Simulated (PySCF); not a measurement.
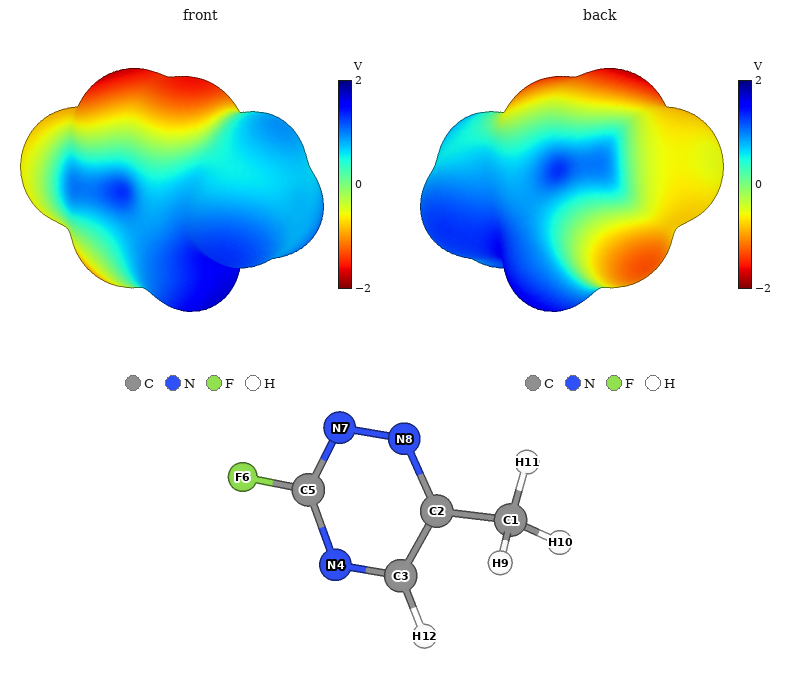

*C4H4FN3 (SMILES Cc1cnc(F)nn1). The electrostatic potential painted on the density surface at 0.002 e/bohr³, seen from the front and from behind; red is negative and blue positive. The bare structure is drawn below in the same view.*

Geometry: GFN2-xTB.

These are results of PySCF, PBE0/pcSseg-1, SCF density, gas phase, non-relativistic, not measurements.

```yaml
atoms:
  - { symbol: C, position_ang: [-1.8836, 0.0477, 0.3687] }
  - { symbol: C, position_ang: [-0.4089, 0.0770, 0.1759] }
  - { symbol: C, position_ang: [0.2357, -0.5794, -0.8871] }
  - { symbol: N, position_ang: [1.5435, -0.5236, -1.0134] }
  - { symbol: C, position_ang: [2.1639, 0.1841, -0.0788] }
  - { symbol: F, position_ang: [3.4795, 0.2586, -0.1802] }
  - { symbol: N, position_ang: [1.6103, 0.8138, 0.9301] }
  - { symbol: N, position_ang: [0.3165, 0.7563, 1.0527] }
  - { symbol: H, position_ang: [-2.3844, 0.4683, -0.5016] }
  - { symbol: H, position_ang: [-2.2253, -0.9787, 0.4902] }
  - { symbol: H, position_ang: [-2.1444, 0.6241, 1.2512] }
  - { symbol: H, position_ang: [-0.3017, -1.1488, -1.6338] }
```

Question: Where is the surface potential most negative and most positive?

Answer: The most negative region (about −1.7 V) lies over N7, the most positive (about +1.7 V) over H12. N7 is a likely acceptor of a hydrogen bond.

The PBE0/pcSseg-1 NMR shielding run behind this (12 atoms in its input) took 35 s of wall time on one thread of Arm Neoverse N1, with a peak memory of 0.71 GiB. The host was shared with other jobs.
